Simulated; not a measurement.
C2H4S2: several calculations on one system

Part 1: Relaxation

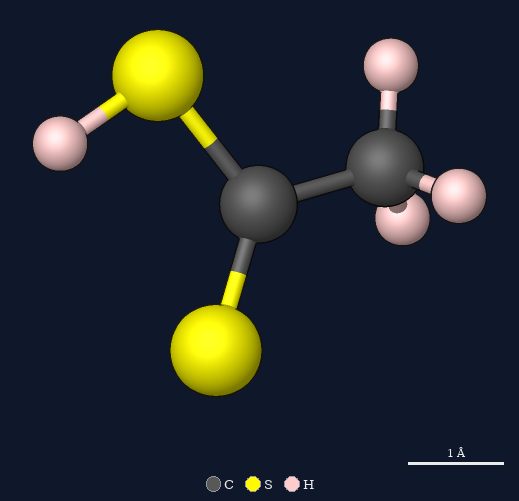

Starting structure of C$_{2}$H$_{4}$S$_{2}$. A ball-and-stick model, seen from a free direction.

The run was meant to prepare an end point of a later path (torsion) calculation, from a guessed geometry; whether the relaxed structure still is that end point isn't judged here.

All numbers below come from RKS PBE0/6-31G*.

Input
```yaml
crystal:
  periodic: [false, false, false]
  atoms:
    - { symbol: C, position_ang: [-0.02193, 1.03538, -0.25583] }
    - { symbol: C, position_ang: [0.21148, -0.41636, -0.03071] }
    - { symbol: S, position_ang: [1.49332, -1.22298, -0.62446] }
    - { symbol: S, position_ang: [-1.01658, -1.19607, 0.94255] }
    - { symbol: H, position_ang: [-0.00936, 1.24917, -1.32422] }
    - { symbol: H, position_ang: [-0.97073, 1.35586, 0.16922] }
    - { symbol: H, position_ang: [0.78678, 1.6093, 0.19807] }
    - { symbol: H, position_ang: [-0.47298, -2.41429, 0.92538] }
basis:
  gaussian: { orbitals: "6-31G*" }
hamiltonian:
  xc: pbe0
relax:
  f_tol: 0.015
  max_steps: 40
```

Run as
```bash
dft run input.yaml --threads 1 --pin off --max-ram 2048MiB --backend cpu --events-out ev --progress --plain --runs-dir out
```

Where does the relaxation end?

Answer. The atom that moves furthest after the best rigid fit is H7 (0.61 Å). By element the largest moves are H 0.61 Å, S 0.60 Å, C 0.10 Å. Among the contacts that change: C1–C2 1.488 → 1.504 Å, S4–H8 1.334 → 1.345 Å, C1–H6 1.088 → 1.097 Å, C2–S4 1.750 → 1.756 Å. Among the angles between lasting bonds that change: C1–C2–S4 114.1° → 111.5°, S3–C2–S4 122.3° → 124.6°. Among other motions, groups turn about C1–C2 by about 50°. The energy falls by 0.034 eV in 23 accepted moves (28 points after the start). Largest force component: 0.61 eV/Å at the start, 0.012 eV/Å at the end. The line search rejected the trial steps at points 6, 9, 11, 17, 25 of the run, counted from 0. The forces were under the threshold at step 21 (counted from 0), but the run went on from there. The run took 2.6 min on 1 thread of Arm Neoverse N1, on a shared host, peak memory 0.15 GiB.

Step by step:

| step | E − E(0), eV | largest force component, eV/Å | note |
| --- | --- | --- | --- |
| 0 | 0.0000 | 0.6078 |  |
| 1 | -0.0189 | 0.2265 |  |
| 2 | -0.0201 | 0.1035 |  |
| 3 | -0.0208 | 0.0650 |  |
| 4 | -0.0212 | 0.0272 |  |
| 5 | -0.0218 | 0.1039 |  |
| 6 | -0.0009 | 0.6820 | rejected |
| 7 | -0.0242 | 0.0348 |  |
| 8 | -0.0252 | 0.0708 |  |
| 9 | -0.0233 | 0.3079 | rejected |
| 10 | -0.0269 | 0.0636 |  |
| 11 | -0.0220 | 0.2812 | rejected |
| 12 | -0.0283 | 0.0321 |  |
| 13 | -0.0294 | 0.0383 |  |
| 14 | -0.0304 | 0.1016 |  |
| 15 | -0.0309 | 0.1040 |  |
| 16 | -0.0317 | 0.0895 |  |
| 17 | -0.0300 | 0.2169 | rejected |
| 18 | -0.0319 | 0.1134 |  |
| 19 | -0.0330 | 0.0593 |  |
| 20 | -0.0332 | 0.0448 |  |
| 21 | -0.0335 | 0.0111 |  |
| 22 | -0.0336 | 0.0243 |  |
| 23 | -0.0337 | 0.0347 |  |
| 24 | -0.0338 | 0.0318 |  |
| 25 | -0.0335 | 0.0704 | rejected |
| 26 | -0.0339 | 0.0197 |  |
| 27 | -0.0339 | 0.0159 |  |
| 28 | -0.0340 | 0.0124 |  |

Final geometry:

```xyz
8

C    -0.0134    1.0317   -0.2633
C     0.1768   -0.4523   -0.1137
S     1.1322   -1.3514   -1.0843
S    -0.7483   -1.0863    1.2378
H     0.5283    1.3936   -1.1377
H    -1.0772    1.2778   -0.3669
H     0.3569    1.5523    0.6287
H    -0.3554   -2.3654    1.0994
```

After the run, drawn alike:

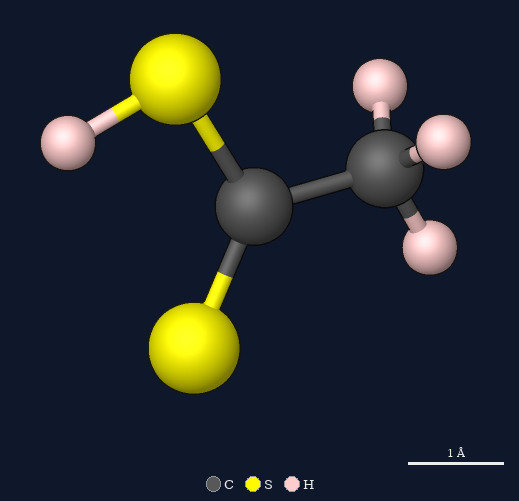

Part 2: Relaxation

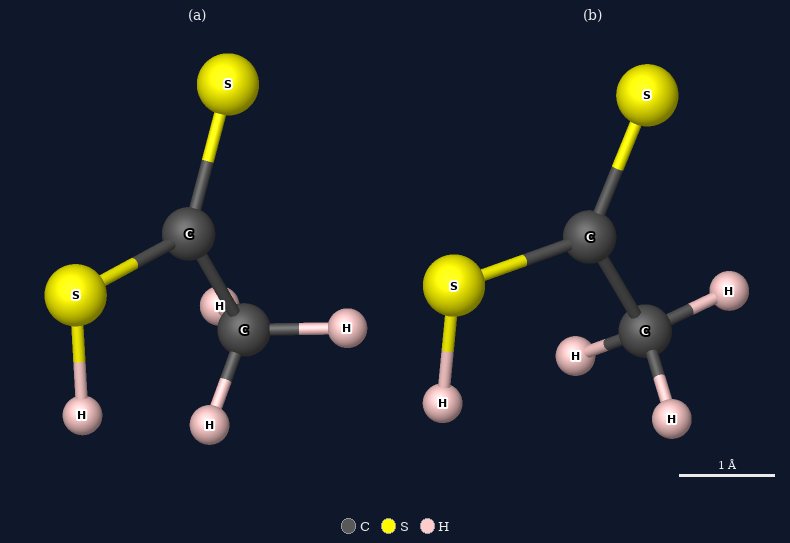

The structure of C₂H₄S₂ before (left) and after (right) a relaxation, at one scale.

The picture is a ball-and-stick view, seen from a free direction.

The run was meant to prepare an end point of a later path (torsion) calculation, from a guessed geometry; whether the relaxed structure still is that end point isn't judged here.

Level of theory: RKS PBE0/6-31G* in the program.

Input
```yaml
crystal:
  periodic: [false, false, false]
  atoms:
    - { symbol: C, position_ang: [-0.02193, 1.03538, -0.25583] }
    - { symbol: C, position_ang: [0.21148, -0.41636, -0.03071] }
    - { symbol: S, position_ang: [1.49332, -1.22298, -0.62446] }
    - { symbol: S, position_ang: [-1.01658, -1.19607, 0.94255] }
    - { symbol: H, position_ang: [-0.00936, 1.24917, -1.32422] }
    - { symbol: H, position_ang: [-0.97073, 1.35586, 0.16922] }
    - { symbol: H, position_ang: [0.78678, 1.6093, 0.19807] }
    - { symbol: H, position_ang: [-1.77311, -0.11304, 1.12847] }
basis:
  gaussian: { orbitals: "6-31G*" }
hamiltonian:
  xc: pbe0
relax:
  f_tol: 0.015
  max_steps: 40
```

Command:
```bash
dft run input.yaml --threads 1 --pin off --max-ram 2048MiB --backend cpu --events-out ev --progress --plain --runs-dir out
```

Question: What changed between the two?

Answer: Over 12 accepted moves (15 points after the start) the energy falls by 10.4 kJ/mol. The largest force component goes from 0.61 to 0.002 eV/Å. The line search rejected the trial steps at points 2, 6, 9 of the run, counted from 0. The largest move after the best rigid fit is that of H6, 0.77 Å. Largest moves by element: H 0.77 Å, S 0.44 Å, C 0.09 Å. Near-neighbour distances that change, for instance: S4–H8 1.334 → 1.350 Å, C1–C2 1.488 → 1.502 Å, C1–H6 1.088 → 1.097 Å, C2–S3 1.627 → 1.632 Å. Bond angles that change, for instance: S3–C2–S4 122.3° → 119.2°, C1–C2–S4 114.1° → 116.6°. Among other motions, groups turn about C1–C2 by about 55°.

Part 3: Path

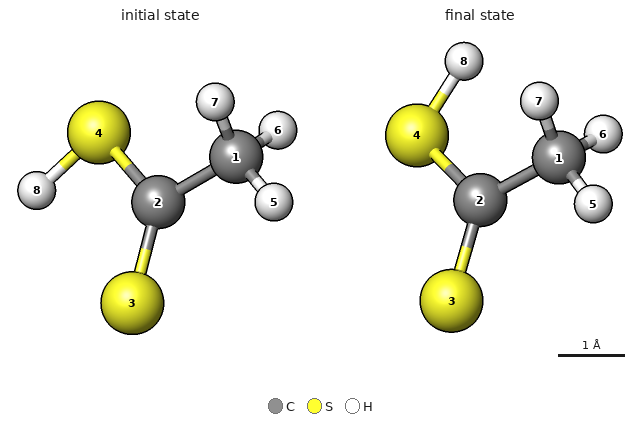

The two relaxed end points of a path for C2H4S2. The picture is a ball-and-stick view, seen at a tilt.

Method: RKS PBE0/6-31G* in the program.

Input
```yaml
crystal:
  periodic: [false, false, false]
  atoms:
    - { symbol: C, position_ang: [-0.015137, 1.031743, -0.263175] }
    - { symbol: C, position_ang: [0.176386, -0.452201, -0.11463] }
    - { symbol: S, position_ang: [1.126929, -1.351011, -1.090343] }
    - { symbol: S, position_ang: [-0.741399, -1.086577, 1.241626] }
    - { symbol: H, position_ang: [0.521908, 1.393803, -1.140373] }
    - { symbol: H, position_ang: [-1.079543, 1.277464, -0.361132] }
    - { symbol: H, position_ang: [0.359657, 1.552346, 0.626916] }
    - { symbol: H, position_ang: [-0.348802, -2.365557, 1.101111] }
basis:
  gaussian: { orbitals: "6-31G*" }
hamiltonian:
  xc: pbe0
neb:
  order_check: false
  images: 5
  f_tol: 0.05
  max_iterations: 60
  initial_path: idpp
  final_atoms:
    - { symbol: C, position_ang: [-0.02894088, 0.82400608, -0.1843579] }
    - { symbol: C, position_ang: [0.36845611, -0.61796349, -0.326733] }
    - { symbol: S, position_ang: [1.35685155, -1.18579111, -1.49421069] }
    - { symbol: S, position_ang: [-0.28866969, -1.73308284, 0.85561113] }
    - { symbol: H, position_ang: [0.43028814, 1.41703616, -0.97620579] }
    - { symbol: H, position_ang: [-1.11930961, 0.930368, -0.24148867] }
    - { symbol: H, position_ang: [0.29146995, 1.2154408, 0.7891778] }
    - { symbol: H, position_ang: [-1.01014657, -0.85000361, 1.57820711] }
```

Command:
```bash
dft run input.yaml --threads 1 --pin off --max-ram 2048MiB --backend cpu --events-out ev --progress --plain --runs-dir out
```

**What barrier does the band find between them, and by what path?**

Forward barrier 0.51 eV, backward barrier 0.43 eV, with image 3 at the top; the reaction energy is +0.08 eV. The motion is a rotation about the C2–S4 bond by about 180°. No bond forms or breaks between the ends. Bond angles that change up to the highest image, for instance: S3–C2–S4 124.6° → 122.0°, C2–S4–H8 96.3° → 94.2°. The band converged in 6 iterations. The largest component of the band force went from 1.3 to 0.046 eV/Å. The climbing image converged on the top of the path. Its vibrational analysis gives one imaginary mode (399i cm⁻¹), as a transition state must have.

Energies of the converged images:

| image | path (Å) | E (eV) |
| --- | --- | --- |
| 0 | 0.00 | 0.000 |
| 1 | 0.50 | 0.130 |
| 2 | 1.00 | 0.383 |
| 3 | 1.51 | 0.510 |
| 4 | 2.05 | 0.364 |
| 5 | 2.59 | 0.130 |
| 6 | 3.13 | 0.076 |

The geometry at the top of the path:

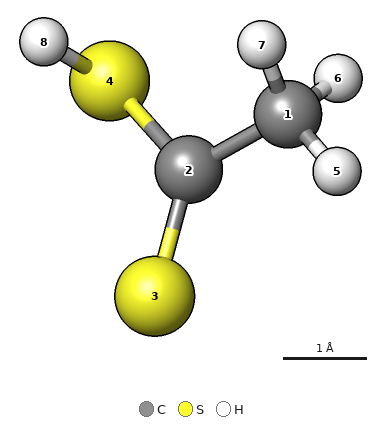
